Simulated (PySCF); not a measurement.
## Run report: Si$_{5}$H$_{12}$O, NMR shielding calculation

The run: NMR shielding calculation of Si$_{5}$H$_{12}$O. Method and program: GIAO HCTH407/pcSseg-1 NMR shielding, non-relativistic, gas phase (PySCF 2.14.0).

Some settings of this run were made unusual or wrong on purpose. The geometry comes from this level: GFN2-xTB. Figures and captions count atoms from 1; the log counts them from 0 in places.

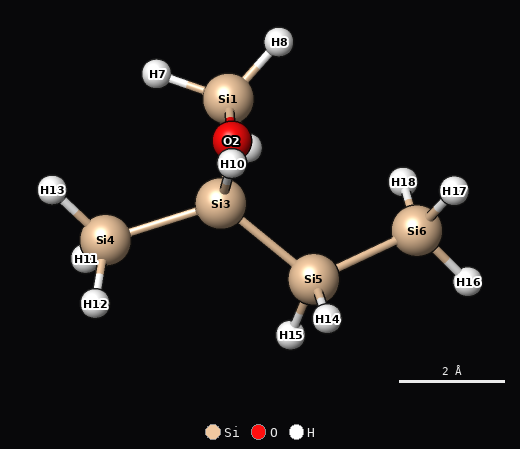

*The input geometry (ball-and-stick view, seen at a tilt; atoms are numbered from 1 in the order of the input).*

The input:
```
{"job": {"kind": "nmr", "xc": "HCTH407", "basis": "pcSseg-1", "pop": false, "scf": {"level_shift": 0.9, "max_cycle": 81}}, "charge": 0, "multiplicity": 1}
Si    -1.364786     2.174819     0.131539
O     -0.839783     0.748634     0.660797
Si    -0.488545    -0.856547     0.686048
Si    -2.345360    -1.973195    -0.133554
Si     1.580641    -0.995123    -0.359866
Si     3.006333     0.821053    -0.139306
H     -2.826297     2.147631     0.169301
H     -0.794587     3.155654     1.049461
H     -0.876268     2.344268    -1.238556
H     -0.354700    -1.070275     2.144101
H     -2.790574    -1.455398    -1.434961
H     -2.022490    -3.389955    -0.342422
H     -3.541895    -1.952116     0.718959
H      2.244539    -2.228073     0.107293
H      1.376083    -1.277394    -1.797034
H      4.154271     0.813930    -1.055354
H      3.577818     0.917673     1.208670
H      2.296840     2.080733    -0.386772
```

The first line tells a small driver script what to run in PySCF; the rest is the geometry in Å.

Machine: 1 CPU thread, shared host.

Command:
```bash
OMP_NUM_THREADS=1 python <driver script> task.json out
```

What the program printed:
```
final grid: 135304 points
cycle   1  E = -1529.8258165783  dE =  1.829e-01  |g| = 9.381e-01  |ddm| = 3.695e+00
cycle   2  E = -1530.0026125298  dE = -1.768e-01  |g| = 4.757e-01  |ddm| = 7.737e-01
cycle   3  E = -1530.0385563917  dE = -3.594e-02  |g| = 1.766e-01  |ddm| = 2.795e-01
cycle   4  E = -1530.0456379557  dE = -7.082e-03  |g| = 6.700e-02  |ddm| = 1.644e-01
cycle   5  E = -1530.0471987904  dE = -1.561e-03  |g| = 3.404e-02  |ddm| = 9.057e-02
cycle   6  E = -1530.0477246685  dE = -5.259e-04  |g| = 2.029e-02  |ddm| = 5.950e-02
cycle   7  E = -1530.0479457263  dE = -2.211e-04  |g| = 1.355e-02  |ddm| = 3.871e-02
cycle   8  E = -1530.0480506657  dE = -1.049e-04  |g| = 9.020e-03  |ddm| = 2.582e-02
cycle   9  E = -1530.0481029701  dE = -5.230e-05  |g| = 6.440e-03  |ddm| = 1.808e-02
cycle  10  E = -1530.0481308511  dE = -2.788e-05  |g| = 4.744e-03  |ddm| = 1.284e-02
cycle  11  E = -1530.0481460991  dE = -1.525e-05  |g| = 3.575e-03  |ddm| = 9.300e-03
cycle  12  E = -1530.0481546581  dE = -8.559e-06  |g| = 2.738e-03  |ddm| = 6.812e-03
cycle  13  E = -1530.0481596041  dE = -4.946e-06  |g| = 2.138e-03  |ddm| = 5.068e-03
cycle  14  E = -1530.0481624554  dE = -2.851e-06  |g| = 1.697e-03  |ddm| = 3.778e-03
cycle  15  E = -1530.0481641910  dE = -1.736e-06  |g| = 1.298e-03  |ddm| = 2.873e-03
cycle  16  E = -1530.0481652105  dE = -1.020e-06  |g| = 1.014e-03  |ddm| = 2.188e-03
cycle  17  E = -1530.0481658196  dE = -6.091e-07  |g| = 8.117e-04  |ddm| = 1.668e-03
cycle  18  E = -1530.0481661902  dE = -3.705e-07  |g| = 6.528e-04  |ddm| = 1.282e-03
cycle  19  E = -1530.0481664193  dE = -2.291e-07  |g| = 5.193e-04  |ddm| = 9.918e-04
cycle  20  E = -1530.0481665608  dE = -1.415e-07  |g| = 4.105e-04  |ddm| = 7.695e-04
cycle  21  E = -1530.0481666486  dE = -8.782e-08  |g| = 3.250e-04  |ddm| = 5.995e-04
cycle  22  E = -1530.0481667035  dE = -5.493e-08  |g| = 2.572e-04  |ddm| = 4.691e-04
cycle  23  E = -1530.0481667375  dE = -3.393e-08  |g| = 2.081e-04  |ddm| = 3.665e-04
cycle  24  E = -1530.0481667589  dE = -2.139e-08  |g| = 1.684e-04  |ddm| = 2.879e-04
cycle  25  E = -1530.0481667726  dE = -1.370e-08  |g| = 1.347e-04  |ddm| = 2.273e-04
cycle  26  E = -1530.0481667813  dE = -8.791e-09  |g| = 1.057e-04  |ddm| = 1.801e-04
cycle  27  E = -1530.0481667869  dE = -5.572e-09  |g| = 8.395e-05  |ddm| = 1.429e-04
cycle  28  E = -1530.0481667905  dE = -3.541e-09  |g| = 6.732e-05  |ddm| = 1.136e-04
cycle  29  E = -1530.0481667927  dE = -2.252e-09  |g| = 5.520e-05  |ddm| = 9.026e-05
cycle  30  E = -1530.0481667942  dE = -1.455e-09  |g| = 4.478e-05  |ddm| = 7.211e-05
cycle  31  E = -1530.0481667951  dE = -9.532e-10  |g| = 3.599e-05  |ddm| = 5.782e-05
cycle  32  E = -1530.0481667957  dE = -6.253e-10  |g| = 2.865e-05  |ddm| = 4.652e-05
level shift removed, Fock matrix diagonalised once more
converged SCF energy = -1530.0481667957

GIAO shielding tensors (ppm)
atom      isotropic    diamagn.    paramagn.     s11        s22        s33       span
  0 Si     397.480     882.445    -484.965    357.919    366.277    468.244    110.325
  1 O      336.276     401.281     -65.005    214.761    396.819    397.247    182.486
  2 Si     357.593     881.533    -523.940    284.025    335.249    453.504    169.478
  3 Si     464.135     881.555    -417.420    439.710    468.158    484.535     44.825
  4 Si     471.518     883.479    -411.962    444.787    478.831    490.935     46.148
  5 Si     462.678     881.653    -418.975    445.982    461.776    480.276     34.294
  6 H       26.609      29.908      -3.298     22.831     25.248     31.748      8.917
  7 H       26.646      30.129      -3.483     23.257     24.840     31.841      8.585
  8 H       26.573      31.746      -5.173     23.313     25.350     31.057      7.744
  9 H       25.345      29.773      -4.428     22.989     23.978     29.069      6.080
 10 H       28.088      30.314      -2.225     25.177     26.537     32.551      7.375
 11 H       28.420      29.191      -0.770     25.113     26.518     33.630      8.517
 12 H       27.921      29.077      -1.156     24.845     25.613     33.305      8.460
 13 H       28.428      30.028      -1.600     24.796     26.337     34.151      9.355
 14 H       28.128      31.212      -3.084     24.550     26.723     33.113      8.563
 15 H       27.991      28.761      -0.770     24.618     25.492     33.864      9.246
 16 H       28.054      29.511      -1.457     24.870     25.736     33.556      8.686
 17 H       28.039      30.825      -2.786     24.114     27.287     32.716      8.602
```

What the run reported:

- outcome: converged
- total energy: −1530.048167 hartree
- HOMO: −6.75 eV
- LUMO: −2.04 eV
- dipole moment: 0.20 D
- isotropic shielding, Si: 357.6 to 471.5 ppm
- isotropic shielding, O: 336.3 ppm
- isotropic shielding, H: 25.3 to 28.4 ppm
- wall time: 59 s
- peak memory: 0.79 GiB

Diagnosis:

Some settings of this run were drawn to be unusual or wrong. It converged; results that depend on the unusual settings are not reference values.

Hardware: one thread of Intel Xeon 6975P-C. The machine was shared with other jobs.
